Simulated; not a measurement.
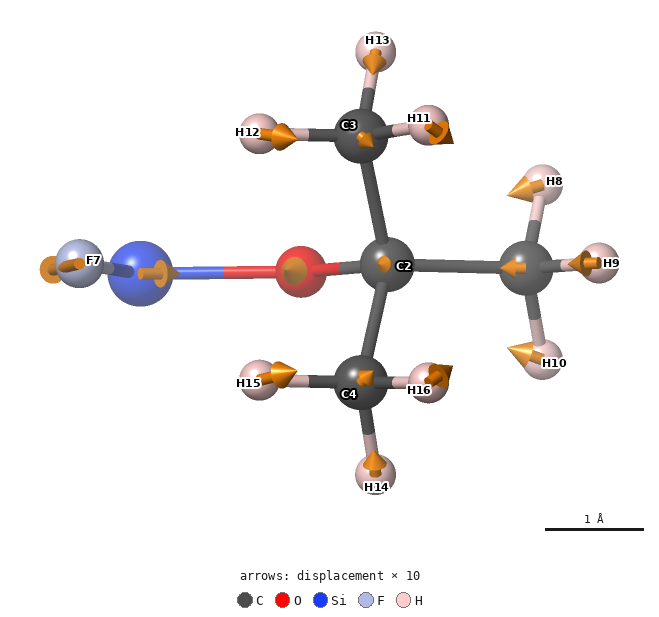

This is a relaxation of C4H9FOSi. The starting structure is drawn; orange arrows show the displacements, 10 times their true length. The two geometries are superimposed by the best rigid fit.

A ball-and-stick model, seen face on.

The start comes from PBE-D4/def2-SVP.

Level of theory: RKS PBE0-D4/def2-TZVP. Settings: force threshold 0.005 eV/Å; at most 150 steps.

Atoms of which element are displaced furthest, and by how much?

Answer. Fluorine: up to 0.12 Å, against 0.05 Å for hydrogen.

What did the optimiser do to the structure, and how much energy did it gain?

Answer. The atom that moves furthest after the best rigid fit is the F atom (0.12 Å). Largest moves by element: F 0.12 Å, H 0.05 Å, Si 0.05 Å, O 0.04 Å, C 0.03 Å. Near-neighbour distances that change, for instance: F–Si 1.674 → 1.626 Å, O–Si 1.666 → 1.621 Å, C–O 1.457 → 1.439 Å, C–H 1.107 → 1.091 Å. Among the angles between lasting bonds that change: C–O–Si 136.3° → 139.8°. Over 6 accepted moves (7 points after the start) the energy falls by 2.72 kcal/mol. The largest force component goes from 1.2 to 0.0036 eV/Å. The line search rejected the trial step at point 6 of the run, counted from 0.

Time and hardware: a run of the PBE0-D4/def2-TZVP relaxation behind this (16 atoms in its input) needed 65 s (wall time) on 4 threads of Arm Neoverse V2. Command: `dft run in.yaml --threads 4 --pin off --events-out ev --progress --plain --max-ram 11315MiB`. The host was shared, so the time is rough. The program was a development build.
